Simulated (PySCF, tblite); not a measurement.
# C4H9BSSi: geometry, infrared bands and NMR shifts

What infrared bands and NMR shifts should C4H9BSSi (`C#CB[SiH2]CSC`) show?

Programs: tblite 0.8.0 and PySCF 2.14.0, with density-fitted response routines of our own. Each step states its level of theory. These are calculated values for one molecule in the gas phase, unless marked as measured. Atoms count from 0, in the outputs and in this text.

## 1. The starting structure

16 atoms, charge 0, multiplicity 1; geometry from: force field or distance geometry start.

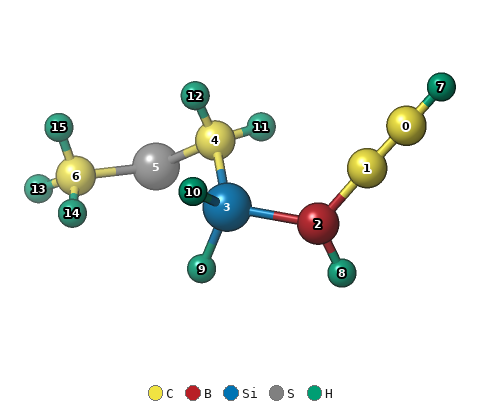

The starting geometry (carbon yellow, boron red, silicon blue, sulfur grey, hydrogen teal), atoms numbered.

## 2. Optimising the geometry with GFN2-xTB

The job: settings as JSON, then the geometry in Å.

```
{"job": {"kind": "relax", "xc": "GFN2-xTB", "basis": "xTB"}, "charge": 0, "multiplicity": 1}
C      3.869100     1.518900    -0.062000
C      3.159500     0.546900    -0.164600
B      2.284700    -0.717600    -0.298100
Si     0.417500    -0.757500     0.259800
C     -0.527800     0.755000    -0.223400
S     -2.128900     0.237500    -0.912100
C     -3.216700    -0.502300     0.310300
H      4.484200     2.412100     0.011400
H      2.619500    -1.463800    -1.181200
H     -0.168000    -1.955600    -0.371600
H      0.385400    -0.916700     1.739300
H      0.019800     1.368000    -0.972300
H     -0.735200     1.406000     0.683400
H     -4.233400    -0.756100    -0.106700
H     -2.814000    -1.424500     0.764100
H     -3.423200     0.258500     1.130200
```

Launch:

```bash
$ OMP_NUM_THREADS=1 python probes_run.py task.json out
```

The driver reads the jobs from task.json and runs them one after another.

Output:

```text
step      E/eV     max force
  0    -523.12708    2.294
  1    -523.38750    2.858
  2    -523.42132    4.288
  3    -523.56174    0.816
  4    -523.60054    0.469
  5    -523.65973    0.462
  6    -523.68062    0.395
  7    -523.70470    0.270
  8    -523.71441    0.290
  9    -523.72351    0.262
 10    -523.73106    0.225
 11    -523.73803    0.219
 12    -523.74277    0.187
 13    -523.74679    0.208
 14    -523.75152    0.200
 15    -523.75752    0.289
 16    -523.76293    0.258
 17    -523.76629    0.129
 18    -523.76847    0.121
 19    -523.77075    0.117
 20    -523.77293    0.145
 21    -523.77444    0.098
 22    -523.77549    0.075
 23    -523.77654    0.083
 24    -523.77787    0.122
 25    -523.77907    0.109
 26    -523.77972    0.067
 27    -523.78003    0.042
 28    -523.78038    0.065
 29    -523.78099    0.104
 30    -523.78177    0.105
 31    -523.78249    0.063
 32    -523.78307    0.063
 33    -523.78363    0.075
 34    -523.78430    0.105
 35    -523.78489    0.082
 36    -523.78518    0.039
 37    -523.78530    0.037
 38    -523.78541    0.039
 39    -523.78556    0.055
 40    -523.78572    0.049
 41    -523.78583    0.028
 42    -523.78590    0.023
 43    -523.78599    0.032
 44    -523.78613    0.049
 45    -523.78631    0.050
 46    -523.78645    0.030
 47    -523.78658    0.031
 48    -523.78673    0.037
 49    -523.78698    0.064
 50    -523.78733    0.075
 51    -523.78764    0.052
 52    -523.78783    0.032
 53    -523.78797    0.031
 54    -523.78815    0.043
 55    -523.78833    0.045
 56    -523.78846    0.026
 57    -523.78853    0.018
 58    -523.78858    0.024
 59    -523.78865    0.037
 60    -523.78874    0.036
 61    -523.78883    0.023
 62    -523.78889    0.018
 63    -523.78895    0.020
 64    -523.78904    0.034
 65    -523.78917    0.035
 66    -523.78931    0.037
 67    -523.78946    0.034
 68    -523.78962    0.034
 69    -523.78982    0.040
 70    -523.79004    0.038
 71    -523.79024    0.036
 72    -523.79040    0.028
 73    -523.79058    0.031
 74    -523.79083    0.039
 75    -523.79122    0.049
 76    -523.79176    0.056
 77    -523.79229    0.053
 78    -523.79279    0.043
 79    -523.79320    0.039
 80    -523.79351    0.043
 81    -523.79380    0.042
 82    -523.79408    0.056
 83    -523.79428    0.034
 84    -523.79449    0.041
 85    -523.79464    0.031
 86    -523.79496    0.060
 87    -523.79521    0.057
 88    -523.79574    0.068
 89    -523.79631    0.066
 90    -523.79715    0.076
 91    -523.79844    0.082
 92    -523.79997    0.081
 93    -523.79890    0.167
 94    -523.80090    0.084
 95    -523.80116    0.098
 96    -523.80161    0.080
 97    -523.80230    0.073
 98    -523.80324    0.058
 99    -523.80510    0.097
100    -523.80602    0.068
101    -523.80746    0.070
102    -523.80886    0.064
103    -523.80995    0.064
104    -523.81068    0.046
105    -523.81110    0.084
106    -523.81151    0.062
107    -523.81185    0.106
108    -523.81219    0.045
109    -523.81248    0.045
110    -523.81285    0.048
111    -523.81324    0.044
112    -523.81350    0.031
113    -523.81362    0.023
114    -523.81369    0.022
115    -523.81378    0.026
116    -523.81388    0.023
117    -523.81400    0.032
118    -523.81412    0.025
119    -523.81419    0.021
120    -523.81424    0.014
121    -523.81427    0.013
122    -523.81431    0.015
123    -523.81435    0.020
124    -523.81441    0.021
125    -523.81445    0.018
126    -523.81448    0.012
127    -523.81450    0.009
```

The steps of the relaxation: (not every step is listed)

```csv
step,energy from step 0 (eV),largest force (eV/Å)
0,0.0000,2.2944
1,-0.2604,2.8578
2,-0.2942,4.2876
3,-0.4347,0.8164
4,-0.4735,0.4688
5,-0.5326,0.4624
6,-0.5535,0.3953
7,-0.5776,0.2699
8,-0.5873,0.2900
19,-0.6437,0.1175
30,-0.6547,0.1049
41,-0.6588,0.0277
52,-0.6608,0.0320
63,-0.6619,0.0205
74,-0.6638,0.0392
85,-0.6676,0.0308
96,-0.6745,0.0802
107,-0.6848,0.1058
118,-0.6870,0.0255
122,-0.6872,0.0153
123,-0.6873,0.0197
124,-0.6873,0.0210
125,-0.6874,0.0177
126,-0.6874,0.0118
127,-0.6874,0.0091
```

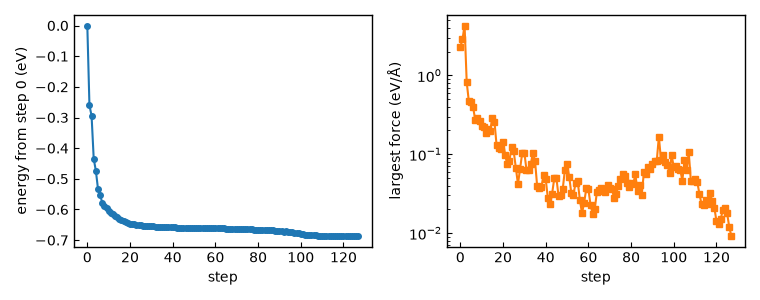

Energy and largest force along the relaxation.

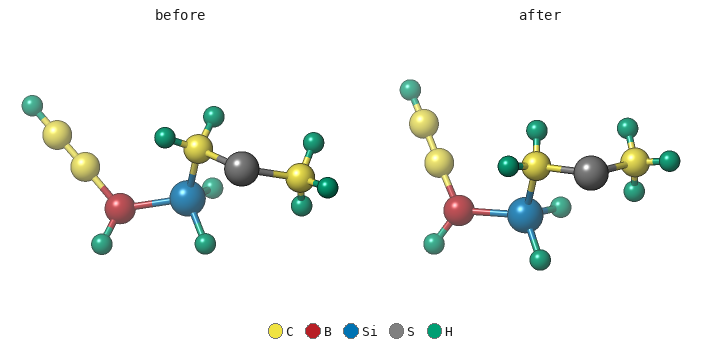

Before and after, at one scale.

Close pairs (by a distance rule), those that changed most:

```csv
bond,before (Å),after (Å),change (Å)
Si3–C4,1.848,1.922,+0.074
C1–B2,1.543,1.492,-0.052
C6–H15,1.137,1.087,-0.051
C4–H12,1.135,1.090,-0.045
C6–H13,1.128,1.085,-0.043
C0–H7,1.087,1.052,-0.035
B2–H8,1.204,1.172,-0.031
C4–H11,1.112,1.089,-0.023
```

The next job starts from the end point, and lists it.

## 3. Infrared spectrum with GFN2-xTB

The job: settings as JSON, then the geometry in Å.

```
{"job": {"kind": "ir", "xc": "GFN2-xTB", "basis": "xTB"}, "charge": 0, "multiplicity": 1}
C      3.289904     1.663441     0.454238
C      2.874810     0.594156     0.072609
B      2.324195    -0.708567    -0.402204
Si     0.413631    -1.088871    -0.174843
C     -0.595099     0.440385    -0.757462
S     -2.374759     0.136150    -0.967321
C     -2.868089    -0.124650     0.755778
H      3.661445     2.590446     0.785073
H      3.061350    -1.470079    -0.903590
H     -0.148731    -2.232506    -0.913617
H      0.031841    -1.326799     1.235165
H     -0.265319     0.765396    -1.743044
H     -0.485538     1.286155    -0.078815
H     -3.951152    -0.188439     0.762680
H     -2.435139    -1.048293     1.127526
H     -2.540949     0.721017     1.354442
```

Output:

```text
mode    cm-1     km/mol
  1      10.9      1.47
  2      26.8      0.06
  3      70.2      2.31
  4      78.4      2.25
  5     138.9      1.14
  6     162.9      2.31
  7     185.7      1.10
  8     257.8      2.70
  9     266.5      1.13
 10     344.7     11.10
 11     422.6     32.43
 12     548.8      7.69
 13     584.6     38.57
 14     622.2     34.77
 15     648.1      5.43
 16     681.5     38.14
 17     703.0     51.37
 18     714.1     25.38
 19     728.4     63.96
 20     738.3     43.51
 21     772.2     13.34
 22     819.0    232.33
 23     924.2      7.01
 24     943.2      1.08
 25     943.9     11.75
 26    1091.0     13.31
 27    1095.4     30.68
 28    1176.6      2.75
 29    1315.4      0.70
 30    1433.2      0.02
 31    1450.3      5.97
 32    1453.3      7.95
 33    2127.2    328.22
 34    2167.0     20.29
 35    2196.3    265.25
 36    2626.0    121.75
 37    2963.4     18.75
 38    2996.3     11.77
 39    3020.3      9.54
 40    3030.1     12.07
 41    3061.1      5.15
 42    3360.6      0.09
```

Which atoms move in the most intense modes:

```csv
cm⁻¹,km/mol,atoms
585,38.6,"B2 23 %, H9 23 %, H8 12 %, C4 12 %"
703,51.4,"H7 48 %, H9 18 %, C0 11 %"
728,64.0,"H10 21 %, Si3 16 %, C6 13 %"
738,43.5,"C6 36 %, S5 23 %"
819,232.3,"H10 47 %, H9 45 %"
2127,328.2,H10 95 %
2196,265.2,H9 95 %
2626,121.8,H8 92 %
```

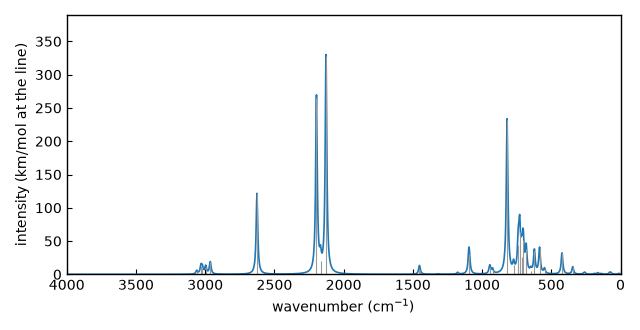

The infrared spectrum from these modes, unscaled. Lines are broadened to a width of 14 cm⁻¹ (Lorentzian).

## 4. Shielding tensors: PBE0/pcSseg-1

The job, as its differences from that of step 3:

```diff
@@ -1,2 +1,2 @@
-{"job": {"kind": "ir", "xc": "GFN2-xTB", "basis": "xTB"}, "charge": 0, "multiplicity": 1}
+{"job": {"kind": "nmr", "xc": "PBE0", "basis": "pcSseg-1"}, "charge": 0, "multiplicity": 1}
 C      3.289904     1.663441     0.454238
```

Method: GIAO PBE0/pcSseg-1 NMR shielding, non-relativistic, gas phase.

Output:

```text
coarse grid: 14264 points
cycle   1  E = -869.6525619539  dE =  5.001e-01  |g| = 3.748e-01  |ddm| = 3.626e+00
cycle   2  E = -869.6432513432  dE =  9.311e-03  |g| = 4.269e-01  |ddm| = 8.708e-01
cycle   3  E = -869.6870627205  dE = -4.381e-02  |g| = 1.448e-01  |ddm| = 4.343e-01
cycle   4  E = -869.6918925771  dE = -4.830e-03  |g| = 4.474e-02  |ddm| = 1.236e-01
cycle   5  E = -869.6924357051  dE = -5.431e-04  |g| = 1.116e-02  |ddm| = 5.146e-02
cycle   6  E = -869.6924723013  dE = -3.660e-05  |g| = 3.432e-03  |ddm| = 1.484e-02
cycle   7  E = -869.6924751260  dE = -2.825e-06  |g| = 8.640e-04  |ddm| = 3.882e-03
final grid: 128064 points
cycle   8  E = -869.7360648727  dE = -2.996e-05  |g| = 8.132e-03  |ddm| = 2.980e-02
cycle   9  E = -869.7360562152  dE =  8.658e-06  |g| = 1.001e-02  |ddm| = 1.661e-02
cycle  10  E = -869.7360816607  dE = -2.545e-05  |g| = 7.137e-04  |ddm| = 9.586e-03
cycle  11  E = -869.7360817908  dE = -1.301e-07  |g| = 3.262e-04  |ddm| = 1.010e-03
cycle  12  E = -869.7360818145  dE = -2.364e-08  |g| = 1.466e-04  |ddm| = 3.208e-04
cycle  13  E = -869.7360818196  dE = -5.195e-09  |g| = 3.836e-05  |ddm| = 1.276e-04
cycle  14  E = -869.7360818200  dE = -3.961e-10  |g| = 1.080e-05  |ddm| = 4.507e-05
converged SCF energy = -869.7360818200

GIAO shielding tensors (ppm)
atom      isotropic    diamagn.    paramagn.     s11        s22        s33       span
  0 C       11.982     261.700    -249.718     -3.614     12.647     26.913     30.527
  1 C       84.859     256.192    -171.333    -22.394    -19.238    296.210    318.603
  2 B        5.513     197.365    -191.852   -127.999      0.824    143.712    271.712
  3 Si     416.701     881.320    -464.620    343.304    450.528    456.270    112.966
  4 C      168.566     254.498     -85.932    150.226    159.232    196.241     46.015
  5 S      546.917    1055.649    -508.731    431.051    493.826    715.875    284.824
  6 C      165.500     251.320     -85.821    147.976    164.713    183.811     35.835
  7 H       24.080      33.369      -9.288     21.612     24.503     26.126      4.515
  8 H       22.652      27.456      -4.804     14.752     26.030     27.172     12.420
  9 H       27.733      29.486      -1.753     24.057     26.439     32.704      8.647
 10 H       27.259      30.315      -3.056     24.334     26.823     30.620      6.286
 11 H       30.014      32.022      -2.008     23.986     28.993     37.062     13.076
 12 H       29.674      33.803      -4.129     23.224     29.186     36.614     13.391
 13 H       29.755      28.313       1.442     24.861     26.504     37.899     13.037
 14 H       29.147      30.888      -1.741     23.811     28.382     35.248     11.437
 15 H       29.916      31.015      -1.099     25.289     27.534     36.926     11.637
```

It took 51 s on 1 thread of Arm Neoverse N1, shared host; peak memory 0.95 GiB.

The references, computed at this level on geometries of the same kind, shield at (ppm): 1H TMS 31.72, 13C TMS 186.9, 29Si TMS 349.2, 11B BF3·OEt2 100.1, 33S CS2 504. Their shielding less the atom's gives the shift. The references are single molecules in the gas phase. Atoms listed in one row are averaged.

```csv
atoms,environment,σ (ppm),δ (ppm),δ scaled to CDCl3
C0,terminal alkyne carbon,12.0,174.9,168.8
C1,alkyne carbon,84.9,102.1,97.7
C6,methyl carbon bonded to S,165.5,21.4,14.6
C4,sp3 CH2 bonded to S and Si,168.6,18.4,11.6
H8,"hydrogen on a boron bonded to C, Si",22.65,9.07,–
H7,hydrogen on a terminal alkyne carbon,24.08,7.64,7.30
"H9, H10","hydrogen on a silicon bonded to C, B",27.50,4.22,–
"H13, H14, H15",hydrogen on a methyl carbon bonded to S,29.61,2.11,2.10
"H11, H12",hydrogen on an sp3 CH2 bonded to S and Si,29.84,1.87,1.87
B2,"boron bonded to C, Si, H",5.5,94.6,–
Si3,"silicon bonded to C, B, 2 H",416.7,-67.5,–
S5,sulfide sulfur,547,-43,–
```

The scaled column applies a straight-line fit of computed shieldings to shifts measured in CDCl3, with any fitted terms for Cl, Br or S neighbours (root-mean-square error 0.16 ppm for H, 1.9 ppm for C).

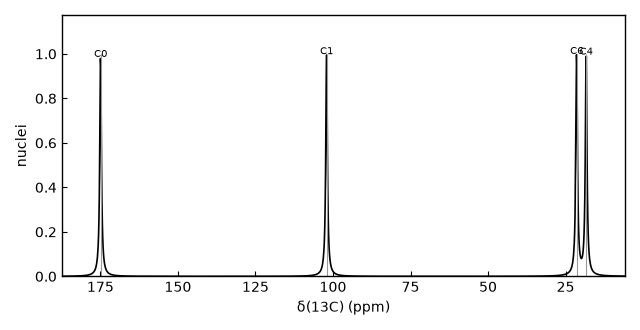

13C lines at the computed shifts, without couplings. Lines are broadened to a width of 0.63 ppm (Lorentzian).

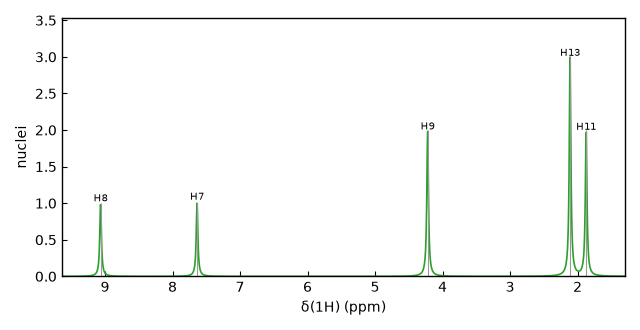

1H lines at the computed shifts, without couplings. Lines are broadened to a width of 0.03 ppm (Lorentzian).

Charges from the same density, by scheme (e):

```csv
atoms,Mulliken,IAO,Hirshfeld,ESP fit
C0,-0.21,-0.16,-0.05,-0.35
C1,-0.03,-0.11,-0.11,-0.08
B2,0.00,-0.14,0.09,0.17
Si3,0.48,0.60,0.26,0.40
C4,-0.63,-0.61,-0.16,-0.35
S5,-0.05,0.09,-0.01,-0.17
C6,-0.39,-0.51,-0.12,-0.52
```

IAO charges:

C0 -0.16; C1 -0.11; B2 -0.14; Si3 0.60; C4 -0.61; S5 0.09; C6 -0.51; H7 0.21; H8 0.05; H9 -0.11; H10 -0.11; H11 0.17; H12 0.15; H13 0.17; H14 0.15; H15 0.15

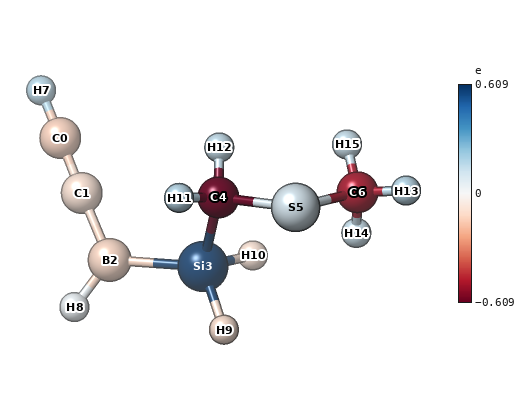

IAO charges, as colours on the atoms.

Mayer bond orders: C0–C1 2.43, C1–B2 1.12, B2–Si3 0.92, Si3–C4 0.84, C4–S5 0.99, S5–C6 1.00.

## 5. Outcome

```
                                                              quantity                             value
                             strongest single infrared mode (GFN2-xTB)             2127 cm⁻¹, 328 km/mol
                                          zero-point energy (GFN2-xTB)                     69.9 kcal/mol
                                13C shifts against TMS (PBE0/pcSseg-1)      174.9, 102.1, 21.4, 18.4 ppm
1H shifts against TMS (PBE0/pcSseg-1, means over atoms taken as alike)  9.07, 7.64, 4.22, 2.11, 1.87 ppm
                           11B shifts against BF3·OEt2 (PBE0/pcSseg-1)                          94.6 ppm
                               29Si shifts against TMS (PBE0/pcSseg-1)                         -67.5 ppm
                                33S shifts against CS2 (PBE0/pcSseg-1)                           -43 ppm
```

What this shows: Relaxing lowered the energy by 0.687 eV in 127 steps; the close pair that moved most is Si3–C4, from 1.848 to 1.922 Å. All 42 modes are real, so the xTB geometry is a minimum. The strongest single mode, at 2127 cm⁻¹, moves mainly H10. Unscaled tight-binding wavenumbers are off by several per cent, some by more. Its intensities can rank the bands wrongly. At PBE0/pcSseg-1: The largest span, 319 ppm, is at C1, where the paramagnetic term is -171 ppm.
